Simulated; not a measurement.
## C₇H₅O₂Ru: geometry relaxation (part 2 of 2)

The same run, continued: C₇H₅O₂Ru (RuCp(CO)2), multiplicity 2; UKS PBE-D4/def2-SVP. The geometry: GFN2-xTB start.

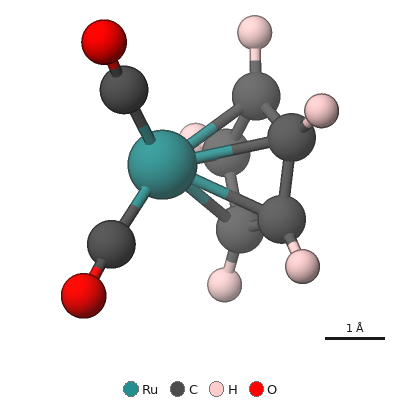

Fig. 1: The geometry at step 7 of the log (ball-and-stick view, seen at a tilt).

## Trajectory as extended XYZ, continued
```
15
Properties=species:S:1:pos:R:3:forces:R:3 step=3 energy=-13998.25511
Ru    0.0601   -0.2477   -0.8335   -0.0173   0.1214  -0.0787
C     1.2058   -0.0274    1.1122    0.1303   0.0403   0.0179
C     0.3856   -1.1942    1.2260    0.0262  -0.0784   0.0613
C    -0.9845   -0.7859    1.1058   -0.1179  -0.0339   0.0294
C    -1.0078    0.6498    0.9608   -0.0973   0.0794  -0.0864
C     0.3413    1.1216    0.9637    0.0477   0.1046  -0.1066
H     2.3024    0.0021    1.1607   -0.0516  -0.0279   0.0173
H     0.7455   -2.2242    1.3482   -0.0166   0.0240   0.0053
H    -1.8659   -1.4373    1.1616    0.0458   0.0013   0.0083
H    -1.9068    1.2740    0.8555    0.0747  -0.0625   0.0312
H     0.6621    2.1692    0.8729   -0.0265  -0.1095   0.0266
C     1.3441    0.3130   -2.0730   -0.0399  -0.0986  -0.0396
O     2.1635    0.6592   -2.8295   -0.0335   0.0705   0.0752
C    -1.2933   -0.1646   -2.1212    0.0940  -0.1001  -0.0220
O    -2.1521   -0.1076   -2.9100   -0.0180   0.0693   0.0607
15
Properties=species:S:1:pos:R:3:forces:R:3 step=4 energy=-13998.26375
Ru    0.0643   -0.2596   -0.8400    0.0086   0.0135   0.0311
C     1.2110   -0.0379    1.1132   -0.0987  -0.0003  -0.0154
C     0.3824   -1.1998    1.2422   -0.0363   0.0524   0.0283
C    -0.9881   -0.7886    1.1087    0.0897   0.0672  -0.0082
C    -1.0037    0.6463    0.9349    0.0548  -0.0574  -0.0102
C     0.3501    1.1122    0.9336    0.0012  -0.0981  -0.0021
H     2.3050   -0.0158    1.1749    0.0180  -0.0093   0.0001
H     0.7355   -2.2281    1.3907   -0.0054   0.0049  -0.0132
H    -1.8686   -1.4375    1.1751   -0.0055  -0.0156  -0.0019
H    -1.8970    1.2703    0.8250   -0.0413   0.0288   0.0027
H     0.6748    2.1526    0.8326    0.0177   0.0535   0.0102
C     1.3377    0.3323   -2.0699    0.0653  -0.0346  -0.1174
O     2.1531    0.7194   -2.8120   -0.0881   0.0243   0.1054
C    -1.2925   -0.1718   -2.1176   -0.0036  -0.0766  -0.0789
O    -2.1641   -0.0941   -2.8914    0.0236   0.0472   0.0694
15
Properties=species:S:1:pos:R:3:forces:R:3 step=5 energy=-13998.26742
Ru    0.0705   -0.2733   -0.8421    0.0151  -0.0070   0.0464
C     1.2127   -0.0471    1.1138   -0.0900  -0.0022   0.0060
C     0.3767   -1.2017    1.2568   -0.0405   0.0403  -0.0339
C    -0.9900   -0.7854    1.1092    0.0916   0.0440  -0.0068
C    -0.9982    0.6473    0.9187    0.0572  -0.0397   0.0135
C     0.3589    1.1057    0.9199   -0.0082  -0.0815   0.0081
H     2.3068   -0.0334    1.1771    0.0173   0.0040   0.0079
H     0.7230   -2.2309    1.4136   -0.0016  -0.0003  -0.0057
H    -1.8723   -1.4320    1.1753   -0.0138  -0.0056   0.0035
H    -1.8884    1.2746    0.8009   -0.0331   0.0284   0.0024
H     0.6898    2.1438    0.8146    0.0152   0.0488  -0.0004
C     1.3314    0.3471   -2.0686    0.1129   0.0146  -0.1199
O     2.1382    0.7739   -2.7987   -0.1091  -0.0163   0.1031
C    -1.2889   -0.1908   -2.1146   -0.0477  -0.0501  -0.0755
O    -2.1701   -0.0979   -2.8759    0.0348   0.0226   0.0515
15
Properties=species:S:1:pos:R:3:forces:R:3 step=6 energy=-13998.26942
Ru    0.0780   -0.2846   -0.8446    0.0280  -0.0353   0.0346
C     1.2132   -0.0573    1.1192   -0.0109  -0.0038  -0.0415
C     0.3685   -1.2051    1.2591   -0.0233   0.0256   0.0062
C    -0.9926   -0.7777    1.1073    0.0274   0.0076  -0.0263
C    -0.9896    0.6534    0.9076    0.0062  -0.0012   0.0034
C     0.3709    1.1003    0.9102   -0.0049  -0.0303   0.0398
H     2.3072   -0.0519    1.1924    0.0033   0.0053  -0.0055
H     0.7055   -2.2369    1.4194   -0.0003   0.0039   0.0036
H    -1.8799   -1.4179    1.1747   -0.0080   0.0058  -0.0038
H    -1.8754    1.2881    0.7868   -0.0031   0.0049  -0.0004
H     0.7111    2.1366    0.8020    0.0034   0.0059   0.0009
C     1.3257    0.3665   -2.0689    0.1058   0.0790  -0.0977
O     2.1195    0.8354   -2.7878   -0.1135  -0.0664   0.0963
C    -1.2860   -0.2240   -2.1140   -0.0410   0.0141  -0.0331
O    -2.1763   -0.1248   -2.8635    0.0309  -0.0151   0.0236
15
Properties=species:S:1:pos:R:3:forces:R:3 step=7 energy=-13998.27011
Ru    0.0845   -0.2897   -0.8412   -0.0053   0.0649  -0.0361
C     1.2153   -0.0652    1.1212   -0.0174  -0.0176   0.0162
C     0.3617   -1.2065    1.2644    0.0049  -0.0099  -0.0151
C    -0.9956   -0.7723    1.1037    0.0129  -0.0007   0.0122
C    -0.9836    0.6591    0.9051    0.0089  -0.0046   0.0105
C     0.3793    1.0966    0.9160   -0.0041  -0.0007  -0.0069
H     2.3093   -0.0657    1.1961   -0.0026   0.0034   0.0036
H     0.6918   -2.2396    1.4292   -0.0010  -0.0033  -0.0016
H    -1.8872   -1.4068    1.1685   -0.0046   0.0038  -0.0016
H    -1.8650    1.2995    0.7811   -0.0007   0.0044  -0.0002
H     0.7258    2.1308    0.8080    0.0048   0.0089  -0.0048
C     1.3131    0.3860   -2.0718    0.0563  -0.0126   0.0001
O     2.0911    0.8681   -2.7970   -0.0300  -0.0008   0.0148
C    -1.2766   -0.2418   -2.1148   -0.0255  -0.0374   0.0102
O    -2.1640   -0.1526   -2.8683    0.0035   0.0021  -0.0014
15
Properties=species:S:1:pos:R:3:forces:R:3 step=8 energy=-13998.27093
Ru    0.0881   -0.2837   -0.8422    0.0115  -0.0211  -0.0056
C     1.2161   -0.0723    1.1216    0.0010  -0.0071   0.0309
C     0.3545   -1.2082    1.2610    0.0071  -0.0156  -0.0192
C    -0.9988   -0.7644    1.0979   -0.0007  -0.0045   0.0229
C    -0.9775    0.6677    0.9048   -0.0041   0.0129   0.0044
C     0.3881    1.0956    0.9206   -0.0044   0.0186  -0.0181
H     2.3099   -0.0795    1.2000   -0.0066   0.0006   0.0022
H     0.6774   -2.2440    1.4242   -0.0018  -0.0026  -0.0058
H    -1.8952   -1.3928    1.1590    0.0005   0.0034  -0.0031
H    -1.8545    1.3148    0.7837    0.0058  -0.0017  -0.0016
H     0.7418    2.1283    0.8177    0.0014  -0.0019  -0.0068
C     1.3111    0.4052   -2.0716   -0.0052   0.0172   0.0041
O     2.0811    0.8996   -2.7964    0.0053  -0.0040  -0.0019
C    -1.2762   -0.2686   -2.1139   -0.0081   0.0233  -0.0026
O    -2.1661   -0.1975   -2.8663   -0.0016  -0.0177   0.0002
15
Properties=species:S:1:pos:R:3:forces:R:3 step=9 energy=-13998.27137
Ru    0.0941   -0.2837   -0.8424   -0.0046   0.0123   0.0001
C     1.2168   -0.0815    1.1265    0.0295  -0.0025  -0.0040
C     0.3462   -1.2117    1.2579    0.0044  -0.0032   0.0073
C    -1.0024   -0.7553    1.0947   -0.0182  -0.0102  -0.0002
C    -0.9694    0.6771    0.9023   -0.0133   0.0104  -0.0044
C     0.3995    1.0933    0.9209   -0.0031   0.0061   0.0012
H     2.3101   -0.0965    1.2098   -0.0058  -0.0027  -0.0011
H     0.6601   -2.2510    1.4173   -0.0030   0.0048   0.0029
H    -1.9048   -1.3759    1.1507    0.0051   0.0033  -0.0010
H    -1.8408    1.3318    0.7794    0.0080  -0.0076  -0.0005
H     0.7625    2.1229    0.8166   -0.0016  -0.0124   0.0003
C     1.3057    0.4317   -2.0690   -0.0428  -0.0110   0.0021
O     2.0657    0.9434   -2.7923    0.0193   0.0052  -0.0046
C    -1.2748   -0.2973   -2.1112    0.0076   0.0226  -0.0233
O    -2.1684   -0.2474   -2.8613    0.0184  -0.0152   0.0252
15
Properties=species:S:1:pos:R:3:forces:R:3 step=10 energy=-13998.27153
Ru    0.0959   -0.2796   -0.8412    0.0045  -0.0118  -0.0310
C     1.2178   -0.0860    1.1290    0.0104   0.0030  -0.0025
C     0.3421   -1.2130    1.2580    0.0013   0.0042   0.0064
C    -1.0045   -0.7511    1.0938   -0.0088   0.0010  -0.0016
C    -0.9660    0.6817    0.9035   -0.0112   0.0000  -0.0051
C     0.4047    1.0920    0.9248    0.0047   0.0033  -0.0033
H     2.3109   -0.1055    1.2133   -0.0039  -0.0021  -0.0007
H     0.6514   -2.2537    1.4167   -0.0023   0.0035   0.0004
H    -1.9093   -1.3683    1.1469    0.0049   0.0016  -0.0005
H    -1.8344    1.3398    0.7796    0.0047  -0.0046   0.0030
H     0.7721    2.1200    0.8204   -0.0011  -0.0071   0.0039
C     1.2989    0.4444   -2.0713   -0.0201   0.0022   0.0166
O     2.0540    0.9608   -2.7965    0.0063  -0.0022  -0.0018
C    -1.2702   -0.3088   -2.1129   -0.0135   0.0199  -0.0034
O    -2.1634   -0.2725   -2.8642    0.0240  -0.0109   0.0195
15
Properties=species:S:1:pos:R:3:forces:R:3 step=11 energy=-13998.27159
Ru    0.0966   -0.2796   -0.8418    0.0007   0.0020  -0.0210
C     1.2183   -0.0873    1.1287   -0.0018   0.0021   0.0023
C     0.3411   -1.2131    1.2583    0.0003  -0.0001   0.0012
C    -1.0051   -0.7503    1.0929    0.0006   0.0027   0.0017
C    -0.9651    0.6825    0.9023   -0.0024  -0.0022  -0.0012
C     0.4060    1.0914    0.9244    0.0027   0.0003  -0.0018
H     2.3112   -0.1080    1.2136   -0.0016  -0.0010   0.0001
H     0.6491   -2.2539    1.4182   -0.0011   0.0010  -0.0010
H    -1.9103   -1.3667    1.1457    0.0025   0.0002   0.0001
H    -1.8329    1.3413    0.7788    0.0016  -0.0010   0.0008
H     0.7745    2.1189    0.8208   -0.0003  -0.0017   0.0008
C     1.2977    0.4481   -2.0710   -0.0077  -0.0023   0.0055
O     2.0525    0.9661   -2.7957   -0.0012  -0.0020   0.0039
C    -1.2700   -0.3108   -2.1123   -0.0008   0.0058   0.0008
O    -2.1636   -0.2786   -2.8630    0.0085  -0.0038   0.0077
```

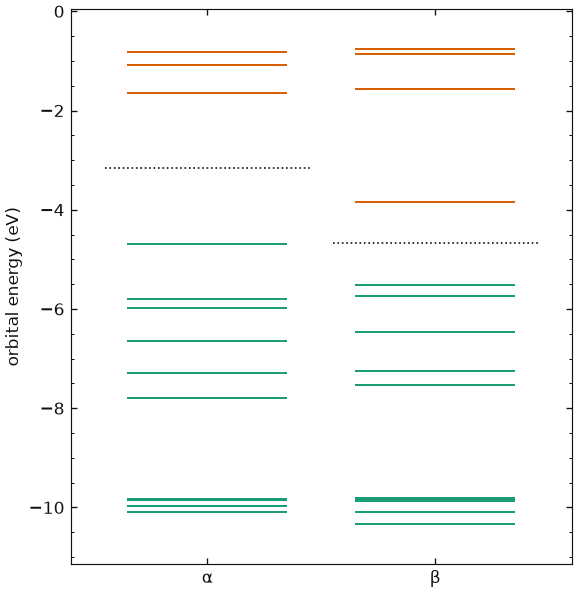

Fig. 2: Orbital energies near the frontier for α and β spins; the dotted line parts filled from empty levels, and levels within 0.02 eV of each other stand side by side. α: highest filled −4.68 eV, lowest empty −1.65 eV, 3.03 eV apart; β: highest filled −5.52 eV, lowest empty −3.84 eV, 1.68 eV apart.

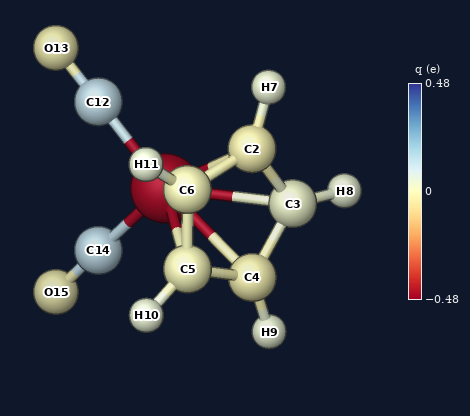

Fig. 3: Mulliken charges, as the colour of each atom (ball-and-stick view, seen at a tilt; atoms are numbered from 1 in the order of the input; Mulliken charges depend strongly on the basis). By element: Ru −0.45, C −0.02 to +0.13, H +0.04 to +0.05 and O −0.02 e.

This output came from the following input.

## Input file
```yaml
crystal:
  periodic: [false, false, false]
  atoms:
    - {symbol: Ru, position_ang: [0.044690, -0.162740, -0.866310]}
    - {symbol: C, position_ang: [1.187930, -0.004450, 1.038970]}
    - {symbol: C, position_ang: [0.384510, -1.167670, 1.117070]}
    - {symbol: C, position_ang: [-0.969860, -0.763290, 1.014570]}
    - {symbol: C, position_ang: [-1.005500, 0.663640, 0.969130]}
    - {symbol: C, position_ang: [0.328870, 1.137440, 0.990680]}
    - {symbol: H, position_ang: [2.251520, 0.032950, 1.234130]}
    - {symbol: H, position_ang: [0.737750, -2.170570, 1.325650]}
    - {symbol: H, position_ang: [-1.829020, -1.395170, 1.197610]}
    - {symbol: H, position_ang: [-1.896090, 1.271550, 1.069010]}
    - {symbol: H, position_ang: [0.638750, 2.167380, 1.118520]}
    - {symbol: C, position_ang: [1.328550, 0.254240, -2.137390]}
    - {symbol: O, position_ang: [2.140880, 0.517620, -2.904450]}
    - {symbol: C, position_ang: [-1.259770, -0.188850, -2.183760]}
    - {symbol: O, position_ang: [-2.083210, -0.192080, -2.983420]}
basis:
  gaussian: {orbitals: def2-SVP}
magnetization: {spin_polarized: true, initial_magnetization: 1}
hamiltonian: {xc: pbe, dispersion: d4}
scf: {lower_state_search: "off"}
output: {orbitals: {seedname: orbitals}}
relax: {f_tol: 0.03, max_steps: 70}
```

Command:
```bash
dft run in.yaml --threads 4 --pin off --events-out ev --progress --plain --max-ram 6963MiB
```

## Summary

```json
{"quantity": "outcome", "value": "converged"}
{"quantity": "total energy", "value": "−13998.2716 eV"}
{"quantity": "mean-field energy", "value": "−13997.7874 eV"}
{"quantity": "dispersion energy", "value": "−0.4842 eV"}
{"quantity": "⟨S²⟩", "value": "0.752"}
{"quantity": "HOMO (either spin)", "value": "−4.68 eV"}
{"quantity": "LUMO (either spin)", "value": "−3.84 eV"}
{"quantity": "largest force (length of the vector) at the end", "value": "0.021 eV/Å"}
{"quantity": "dipole moment", "value": "3.52 D"}
{"quantity": "hardware", "value": "4 threads of Arm Neoverse V2, 23 GiB of memory available, shared host"}
{"quantity": "wall time", "value": "42 s (CPU time 2.6 min)"}
{"quantity": "peak memory", "value": "0.3 GiB"}
```
